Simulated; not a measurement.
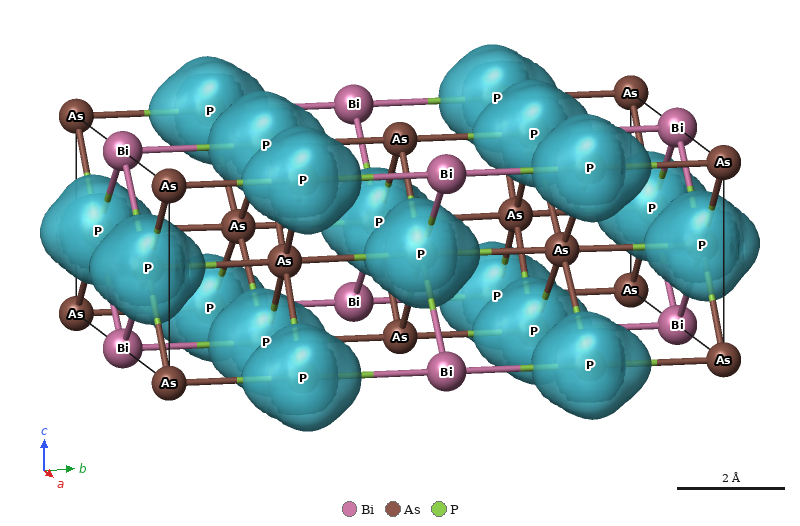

*BiAs₃P₄. Isosurface of the ELF at 0.75 (cyan), seen slightly off an axis. Only the valence region is drawn (cores and ρ < 0.01 e/Å³ removed). Sticks mark near contacts.*

Space group Cmmm; a cell that goes back to a database of computed crystals (as listed there, or changed since), not necessarily the ambient phase; started from the CaCd3O4-65 prototype, which need not be the ambient phase.

Method: DFT, r2SCAN+rVV10, plane waves, PAW.

In a PAW calculation such maps are meaningful between the atoms, not at the nuclei.

> What do the ELF domains correspond to?

At this value the surface marks out eight regions wrapped around P (the valence shell of each), counted in one cell of 16 atoms. Any copies at cell faces, edges or corners count once. Along the contacts the grid gives the following. As–P (2.57 Å): the ELF peaks at about 0.85 between the atoms. Bi–P (2.77 Å): the ELF peaks at about 0.85 in the valence shell of P, 0.8 Å from its nucleus, and drops to about 0.40 between the two atoms.

Cost: the r2SCAN+rVV10 relaxation behind this (8 atoms in its input) needed 62 s of wall time on 4 threads of Arm Neoverse V1, with a peak memory of 1.1 GiB. Launch command: `dft run input.yaml --threads 4 --pin off --max-ram 4608MiB --backend cpu --events-out ev --progress --plain --runs-dir out`. The host was shared, and the program was a development build.
